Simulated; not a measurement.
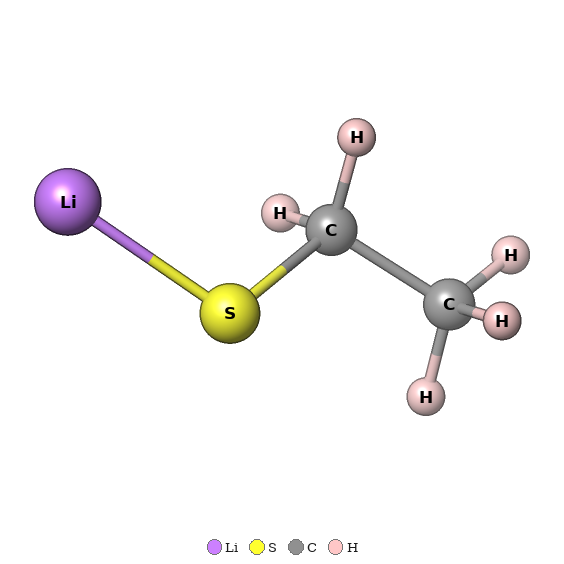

Depth is shown by fading: the farther an atom, the more it takes the colour of the background. The geometry was computed by an optimisation with PBE-D4/def2-SVP. No frequency run is at hand to confirm it as a minimum.

**Which symmetry elements does this geometry have?**

It has 1 mirror plane, so the point group is Cs. The group has 2 operations. The geometry is achiral, and symmetry allows a dipole moment.

Time and hardware: the calculation behind this (9 atoms in its input) needed 56 s (wall time) on 2 threads of Intel Xeon Platinum 8175M. The host was shared with other jobs. The program was a development build.
